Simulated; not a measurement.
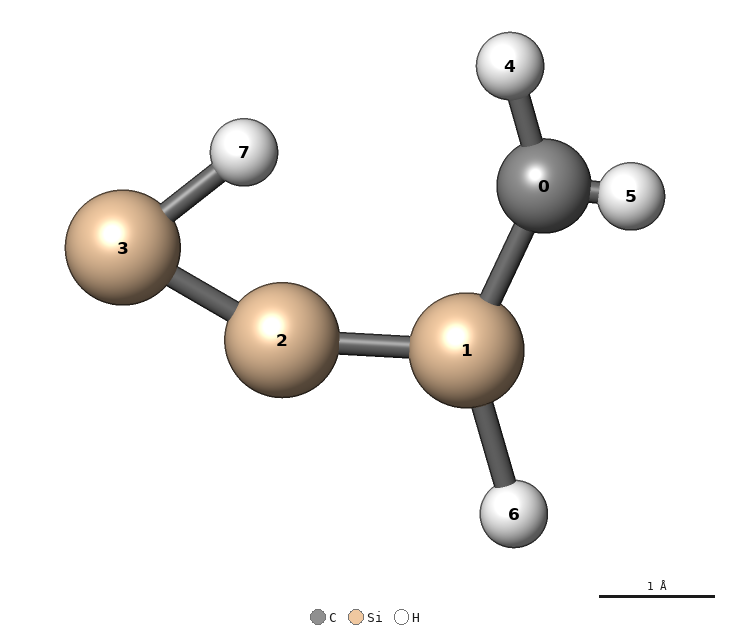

The structure as it stands in the input. Atoms are numbered from 0, in the order of the input.

Input:

```yaml
crystal:
  periodic: [false, false, false]
  atoms:
    - {symbol: C, position_ang: [-0.431340, 1.099419, -0.557963]}
    - {symbol: Si, position_ang: [0.914037, 0.298935, -0.063126]}
    - {symbol: Si, position_ang: [0.542017, -1.132404, 0.584286]}
    - {symbol: Si, position_ang: [-0.521609, -2.275876, 1.028491]}
    - {symbol: H, position_ang: [-1.550336, 0.974483, -0.593518]}
    - {symbol: H, position_ang: [-0.207030, 1.768899, -0.854774]}
    - {symbol: H, position_ang: [2.440707, 0.478608, -0.016041]}
    - {symbol: H, position_ang: [-1.186445, -1.212063, 0.472646]}
basis:
  gaussian: {orbitals: def2-SVP}
hamiltonian: {xc: pbe, dispersion: d4}
relax: {f_tol: 0.03, max_steps: 250}
```

It was started with:

```sh
dft run in.yaml --threads 2 --pin off --events-out ev --progress --plain --max-ram 4352MiB
```

Result (its end):

```
978 factors; their error is unknown
mean field -24709.44094284 eV, -908.0552059889 hartree, gradient 9.4e-6 eV, S^2 0.000000; 1 other end points of the search recorded, 0 dependent functions left out
the calculation of the forces begins
reference -24709.44097905 eV, -908.0552073195 hartree; 26, 26 occupied and 62, 62 virtual orbitals, 978 factors
Total energy: -24709.68175703 eV, -908.0640557470 hartree
Atom 0 at    -0.305672     1.548862    -0.755894 Å, force     0.010011    -0.011364     0.002247 eV/Å
Atom 1 at     0.893566     0.460645    -0.139756 Å, force    -0.013193     0.011654    -0.005513 eV/Å
Atom 2 at     0.413716    -1.590106     0.791381 Å, force     0.001060    -0.000564     0.001110 eV/Å
Atom 3 at    -0.722312    -3.274854     1.486706 Å, force     0.001679    -0.000120    -0.000022 eV/Å
Atom 4 at    -1.381542     1.317995    -0.736861 Å, force     0.000148    -0.005251     0.002724 eV/Å
Atom 5 at    -0.019265     2.518310    -1.194958 Å, force     0.003349     0.006050     0.000144 eV/Å
Atom 6 at     2.354208     0.795544    -0.174389 Å, force     0.002206     0.000165    -0.000735 eV/Å
Atom 7 at    -1.232699    -1.776394     0.723772 Å, force    -0.005259    -0.000570     0.000045 eV/Å
Dipole moment:     0.100655     0.108407    -0.042969 e Å
```

A run of the calculation behind this (8 atoms in its input) took 29 s (wall time) on 2 threads of Intel Xeon Platinum 8259CL. The host was shared, and the program was a development build.
